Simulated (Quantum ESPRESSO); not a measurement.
# Mo (Im-3m): phonons and their coupling to the electrons

Aim: phonons of metallic Mo (Im-3m) and how strongly they couple to the electrons.

Main program and level: Quantum ESPRESSO 7.5; DFT PBE, scalar-relativistic, plane waves, PseudoDojo norm-conserving pseudopotentials.

## Step 1: The structure

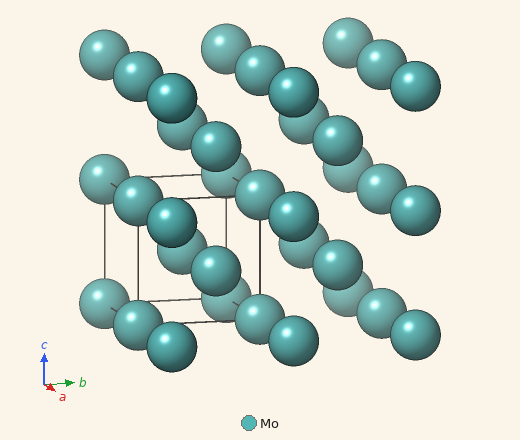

The starting structure, seen slightly off an axis (molybdenum teal). 2×2×2 cells are drawn. This picture shows the conventional cell, with its axes. Some periodic images of atoms are drawn too.

## Step 2: A probe with smearing

A cheap run with smearing and empty bands tells whether the crystal has a gap, which decides between fixed occupations and smearing later on.

probe.in reads:

```
&control
   calculation = 'scf'
   prefix = 'x'
   outdir = './tmp'
   pseudo_dir = './pseudo'
   tprnfor = .true.
   tstress = .true.
   verbosity = 'high'
/
&system
   ibrav = 0
   nat = 1
   ntyp = 1
   ecutwfc = 80.0
   occupations = 'smearing'
   smearing = 'gaussian'
   degauss = 0.01
/
&electrons
   conv_thr = 1.0d-07
   mixing_beta = 0.7
   electron_maxstep = 100
/
ATOMIC_SPECIES
 Mo     95.9500  Mo.upf
CELL_PARAMETERS angstrom
    -1.573415000    1.573415000    1.573415000
     1.573415000   -1.573415000    1.573415000
     1.573415000    1.573415000   -1.573415000
ATOMIC_POSITIONS crystal
 Mo     0.000000000   0.000000000   0.000000000
K_POINTS automatic
 8 8 8 0 0 0
```

On the command line:

```
OMP_NUM_THREADS=1 mpirun -n 4 pw.x -nk 4 -in probe.in > probe.out
```

The log of the run:

```text
[banners, grids, parts of the stress and lines that vanish by symmetry left out]
Program PWSCF v.7.5
     Message from routine setup:
     using ibrav=0 with symmetry is DISCOURAGED, use correct ibrav instead
[...]
kinetic-energy cutoff     =      80.0000  Ry
     charge density cutoff     =     320.0000  Ry
     scf convergence threshold =      1.0E-07
[...]
Exchange-correlation= PBE
                           (   1   4   3   4   0   0   0)
[...]
48 Sym. Ops., with inversion, found
[...]
(     0          1          0      )
                  (     0          0          1      )
[...]
(  0.0000000  1.0000000 -0.0000000 )
                  ( -0.0000000 -0.0000000  1.0000000 )
[...]
(     1          0          0      )
                  (    -1         -1         -1      )
[...]
(  1.0000000 -0.0000000  0.0000000 )
                  ( -0.0000000 -1.0000000 -0.0000000 )
[...]
(    -1          0          0      )
                  (     0          0         -1      )
[...]
( -1.0000000 -0.0000000  0.0000000 )
                  (  0.0000000  1.0000000 -0.0000000 )
[...]
number of k points=    29  Gaussian smearing, width (Ry)=  0.0100
[...]
End of self-consistent calculation
[...]
the Fermi energy is    21.3397 ev
!    total energy              =    -140.55499435 Ry
[...]
convergence has been achieved in   6 iterations
[...]
atom    1 type  1   force =     0.00000000    0.00000000    0.00000000
[...]
Total force =     0.000000     Total SCF correction =     0.000000
[...]
total   stress  (Ry/bohr**3)                   (kbar)     P=       44.73
[...]
XML data file, charge density, pseudopotentials, collected wavefunctions

   JOB DONE.
```

It took 2.3 s on 4 MPI ranks of Arm Neoverse V1, shared host; 8.7 s of CPU time.

This step gave:

* volume per atom: 15.58 Å³
* pressure: 4.473 GPa
* gap on the k-mesh: 0 eV

No gap opens on this mesh, so smearing is kept; the start stands at 4.5 GPa.

## Step 3: Relaxing the cell and atoms

The relaxation runs at a cutoff a fifth above that of the response, since stress converges more slowly with the basis than frequencies do. Forces and stress are brought to rest with tight thresholds.

relax.in reads:

```
&control
   calculation = 'vc-relax'
   prefix = 'x'
   outdir = './tmp'
   pseudo_dir = './pseudo'
   tprnfor = .true.
   tstress = .true.
   forc_conv_thr = 2.0d-05
   etot_conv_thr = 1.0d-07
   nstep = 40
/
&system
   ibrav = 0
   nat = 1
   ntyp = 1
   ecutwfc = 96
   occupations = 'smearing'
   smearing = 'mv'
   degauss = 0.02
/
&electrons
   conv_thr = 1.0d-11
   mixing_beta = 0.7
   electron_maxstep = 100
/
&ions
/
&cell
   press_conv_thr = 0.2
/
ATOMIC_SPECIES
 Mo     95.9500  Mo.upf
CELL_PARAMETERS angstrom
    -1.573415000    1.573415000    1.573415000
     1.573415000   -1.573415000    1.573415000
     1.573415000    1.573415000   -1.573415000
ATOMIC_POSITIONS crystal
 Mo     0.000000000   0.000000000   0.000000000
K_POINTS automatic
 16 16 16 0 0 0
```

On the command line:

```
OMP_NUM_THREADS=1 mpirun -n 4 pw.x -nk 4 -in relax.in > relax.out
```

The log of the run:

```text
[banners, grids, parts of the stress and lines that vanish by symmetry left out]
[banner, memory and clock lines left out]
Program PWSCF v.7.5

[...]
kinetic-energy cutoff     =      96.0000  Ry
     charge density cutoff     =     384.0000  Ry
     scf convergence threshold =      1.0E-11
[...]
energy convergence thresh.=      1.0E-07
     force convergence thresh. =      2.0E-05
     press convergence thresh. =      2.0E-01
     Exchange-correlation= PBE
                           (   1   4   3   4   0   0   0)
[...]
48 Sym. Ops., with inversion, found
[...]
number of k points=   145  Marzari-Vanderbilt smearing, width (Ry)=  0.0200
[...]
End of self-consistent calculation
[...]
the Fermi energy is    21.4536 ev
!    total energy              =    -140.55674225 Ry
[...]
convergence has been achieved in   8 iterations
[...]
atom    1 type  1   force =     0.00000000    0.00000000    0.00000000
     Total force =     0.000000     Total SCF correction =     0.000000
[...]
total   stress  (Ry/bohr**3)                   (kbar)     P=       37.24
[...]
number of bfgs steps    =   0
[...]
CELL_PARAMETERS (angstrom)
[...]
ATOMIC_POSITIONS (crystal)
Mo               0.0000000000        0.0000000000        0.0000000000
[...]
New effective cutoffs (rho, wfc):  377.02   94.78
[...]
End of self-consistent calculation
[...]
the Fermi energy is    20.9803 ev
!    total energy              =    -140.55690444 Ry
[...]
convergence has been achieved in   7 iterations
[...]
atom    1 type  1   force =     0.00000000    0.00000000    0.00000000
     Total force =     0.000000     Total SCF correction =     0.000000
[...]
total   stress  (Ry/bohr**3)                   (kbar)     P=      -12.67
[...]
number of bfgs steps    =   1
[...]
CELL_PARAMETERS (angstrom)
[...]
ATOMIC_POSITIONS (crystal)
Mo               0.0000000000        0.0000000000        0.0000000000
[...]
New effective cutoffs (rho, wfc):  378.24   95.09
[...]
End of self-consistent calculation
[...]
the Fermi energy is    21.1005 ev
!    total energy              =    -140.55692729 Ry
[...]
convergence has been achieved in   7 iterations
[...]
atom    1 type  1   force =     0.00000000    0.00000000    0.00000000
     Total force =     0.000000     Total SCF correction =     0.000000
[...]
total   stress  (Ry/bohr**3)                   (kbar)     P=       -0.29
[...]
number of bfgs steps    =   2
[...]
small trust_radius: resetting bfgs history
[...]
CELL_PARAMETERS (angstrom)
[...]
ATOMIC_POSITIONS (crystal)
Mo               0.0000000000        0.0000000000        0.0000000000
[...]
New effective cutoffs (rho, wfc):  378.27   95.10
[...]
End of self-consistent calculation
[...]
the Fermi energy is    21.1041 ev
!    total energy              =    -140.55692730 Ry
[...]
convergence has been achieved in   5 iterations
[...]
atom    1 type  1   force =     0.00000000    0.00000000    0.00000000
     Total force =     0.000000     Total SCF correction =     0.000000
[...]
total   stress  (Ry/bohr**3)                   (kbar)     P=        0.09
[...]
bfgs converged in   4 scf cycles and   3 bfgs steps
[...]
End of BFGS Geometry Optimization
     Final enthalpy           =    -140.5569273047 Ry
     File ./tmp/x.bfgs deleted, as requested
[...]
CELL_PARAMETERS (angstrom)
[...]
ATOMIC_POSITIONS (crystal)
Mo               0.0000000000        0.0000000000        0.0000000000
[...]
Final scf calculation at the relaxed structure.
[...]
kinetic-energy cutoff     =      96.0000  Ry
     charge density cutoff     =     384.0000  Ry
     scf convergence threshold =      1.0E-13
[...]
press convergence thresh. =      2.0E-01
     Exchange-correlation= PBE
                           (   1   4   3   4   0   0   0)
[...]
48 Sym. Ops., with inversion, found
[...]
number of k points=   145  Marzari-Vanderbilt smearing, width (Ry)=  0.0200
[...]
c_bands:  1 eigenvalues not converged
[...]
End of self-consistent calculation
[...]
the Fermi energy is    21.1041 ev
!    total energy              =    -140.55692936 Ry
[...]
convergence has been achieved in  10 iterations
[...]
atom    1 type  1   force =     0.00000000    0.00000000    0.00000000
     Total force =     0.000000     Total SCF correction =     0.000000
[...]
total   stress  (Ry/bohr**3)                   (kbar)     P=        0.09
[...]
XML data file, charge density, pseudopotentials, collected wavefunctions
```

Run time: 52 s. Hardware: 4 MPI ranks; 3.5 min of CPU time.

Relaxation path:

```
step  energy less that of the first step (eV)  largest force (eV/Å)  pressure (GPa)  volume (Å³)
   1                                   0.0000                0.0000            3.72        15.58
   2                                  -0.0022                0.0000           -1.27        15.88
   3                                  -0.0025                0.0000           -0.03        15.80
   4                                  -0.0025                0.0000            0.01        15.80
   5                                  -0.0025                0.0000            0.01        15.80
```

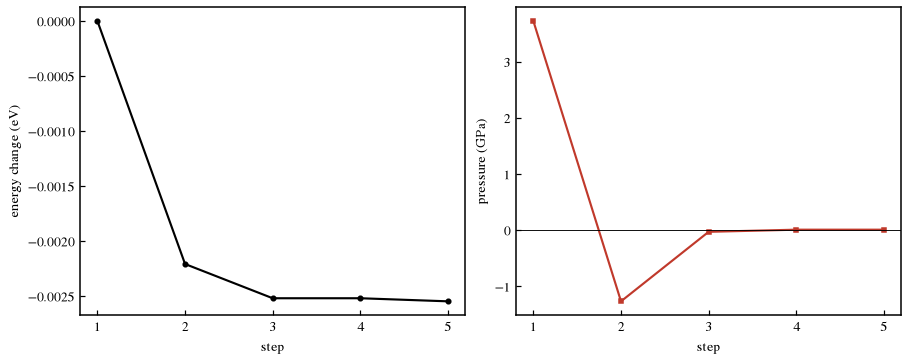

Energy and pressure along the relaxation.

| conventional cell, symmetrised | before | after | change |
| --- | --- | --- | --- |
| a (Å) | 3.147 | 3.161 | +0.5 % |
| b (Å) | 3.147 | 3.161 | +0.5 % |
| c (Å) | 3.147 | 3.161 | +0.5 % |
| volume (Å³/atom) | 15.58 | 15.80 | +1.4 % |

Final coordinates:

```
Mo
1.0
    -1.58075    1.58075    1.58075
     1.58075   -1.58075    1.58075
     1.58075    1.58075   -1.58075
Mo
1
Direct
  0.00000 0.00000 0.00000
```

The last row of the table of steps is pw.x's closing run on a basis chosen anew for the final cell, so its energy can jump.

This step gave:

* volume per atom: 15.80 Å³
* pressure: 0.009 GPa

The volume changes by +1.4 % from the cell with which this run began.

## Step 4: Ground state

The response is built on this ground state, so it is converged far tighter than an energy would need. Smearing stays on, as the first look found no gap above 0.3 eV.

scf.in reads:

```
&control
   calculation = 'scf'
   prefix = 'x'
   outdir = './tmp'
   pseudo_dir = './pseudo'
   tprnfor = .true.
   tstress = .true.
/
&system
   ibrav = 0
   nat = 1
   ntyp = 1
   ecutwfc = 80.0
   occupations = 'smearing'
   smearing = 'mv'
   degauss = 0.02
/
&electrons
   conv_thr = 1.0d-12
   mixing_beta = 0.7
   electron_maxstep = 100
/
ATOMIC_SPECIES
 Mo     95.9500  Mo.upf
CELL_PARAMETERS angstrom
    -1.580745315    1.580745315    1.580745315
     1.580745315   -1.580745315    1.580745315
     1.580745315    1.580745315   -1.580745315
ATOMIC_POSITIONS crystal
 Mo     0.000000000   0.000000000   0.000000000
K_POINTS automatic
 16 16 16 0 0 0
```

On the command line:

```
OMP_NUM_THREADS=1 mpirun -n 4 pw.x -nk 4 -in scf.in > scf.out
```

The log of the run:

```text
[banners, grids, parts of the stress and lines that vanish by symmetry left out]
[banner, memory and clock lines left out]
Program PWSCF v.7.5

[...]
kinetic-energy cutoff     =      80.0000  Ry
     charge density cutoff     =     320.0000  Ry
     scf convergence threshold =      1.0E-12
[...]
Exchange-correlation= PBE
                           (   1   4   3   4   0   0   0)
[...]
48 Sym. Ops., with inversion, found
[...]
number of k points=   145  Marzari-Vanderbilt smearing, width (Ry)=  0.0200
[...]
End of self-consistent calculation
[...]
the Fermi energy is    21.1041 ev
!    total energy              =    -140.55689799 Ry
[...]
convergence has been achieved in   8 iterations
[...]
atom    1 type  1   force =     0.00000000    0.00000000    0.00000000
     Total force =     0.000000     Total SCF correction =     0.000000
[...]
total   stress  (Ry/bohr**3)                   (kbar)     P=       -0.09
[...]
XML data file, charge density, pseudopotentials, collected wavefunctions
```

Wall time 8.3 s (4 MPI ranks); 33 s of CPU time.

Numbers from this step:

```
pressure : -0.009 GPa
```

The cell stands at -0.009 GPa, close enough for phonons.

## Step 5: Levels on a dense mesh

The coupling is a sum over pairs of states at the Fermi level and needs a much denser mesh than the density does.

scf_fit.in, as its differences from scf.in of step 4:

```diff
@@ -16,5 +16,6 @@
    degauss = 0.02
+   la2F = .true.
 /
 &electrons
-   conv_thr = 1.0d-12
+   conv_thr = 1.0d-10
    mixing_beta = 0.7
@@ -31,2 +32,2 @@
 K_POINTS automatic
- 16 16 16 0 0 0
+ 48 48 48 0 0 0
```

On the command line:

```
OMP_NUM_THREADS=1 mpirun -n 4 pw.x -nk 4 -in scf_fit.in > scf_fit.out
```

The log of the run:

```text
[banners, grids, parts of the stress and lines that vanish by symmetry left out]
[banner, memory and clock lines left out]
Program PWSCF v.7.5

[...]
kinetic-energy cutoff     =      80.0000  Ry
     charge density cutoff     =     320.0000  Ry
     scf convergence threshold =      1.0E-10
[...]
Exchange-correlation= PBE
                           (   1   4   3   4   0   0   0)
[...]
48 Sym. Ops., with inversion, found
[...]
number of k points=  2769  Marzari-Vanderbilt smearing, width (Ry)=  0.0200
[...]
End of self-consistent calculation
[...]
the Fermi energy is    21.1194 ev
!    total energy              =    -140.55665741 Ry
[...]
convergence has been achieved in   8 iterations
[...]
atom    1 type  1   force =     0.00000000    0.00000000    0.00000000
     Total force =     0.000000     Total SCF correction =     0.000000
[...]
total   stress  (Ry/bohr**3)                   (kbar)     P=        1.82
[...]
XML data file, charge density, pseudopotentials, collected wavefunctions
```

It took 2.1 min on 4 MPI ranks; 8.6 min of CPU time.

Numbers from this step:

| Quantity | Value |
| --- | --- |
| pressure | 0.1820 GPa |

## Step 6: Ground state

The run on the dense mesh left its levels for the electron-phonon sums; ph.x needs the ground state on the coarse mesh, so pw.x runs once more in the same folder.

scf.in is that of step 4.

On the command line:

```
OMP_NUM_THREADS=1 mpirun -n 4 pw.x -nk 4 -in scf.in > scf.out
```

The log of the run:

```text
[banners, grids, parts of the stress and lines that vanish by symmetry left out]
[banner, memory and clock lines left out]
Program PWSCF v.7.5

[...]
kinetic-energy cutoff     =      80.0000  Ry
     charge density cutoff     =     320.0000  Ry
     scf convergence threshold =      1.0E-12
[...]
Exchange-correlation= PBE
                           (   1   4   3   4   0   0   0)
[...]
48 Sym. Ops., with inversion, found
[...]
number of k points=   145  Marzari-Vanderbilt smearing, width (Ry)=  0.0200
[...]
End of self-consistent calculation
[...]
the Fermi energy is    21.1041 ev
!    total energy              =    -140.55689799 Ry
[...]
convergence has been achieved in   8 iterations
[...]
atom    1 type  1   force =     0.00000000    0.00000000    0.00000000
     Total force =     0.000000     Total SCF correction =     0.000000
[...]
total   stress  (Ry/bohr**3)                   (kbar)     P=       -0.09
[...]
XML data file, charge density, pseudopotentials, collected wavefunctions
```

The job ended after 7.9 s (4 MPI ranks; 31 s of CPU time).

This step gave:

```yaml
pressure: -0.009 GPa
```

(Continued in part 2 of 3.)

[Host names and launcher messages were left out of these logs when they were recorded.]

[Logs are printed without paths, hosts, clocks, repeated set-up lines and the standing remarks that a program may print on its own settings, such as how far it seeks lower states.]

[Hosts, paths, dates, database ids (printed as entryN), source tags and the programs' standing remarks are cut or masked in the printed files.]
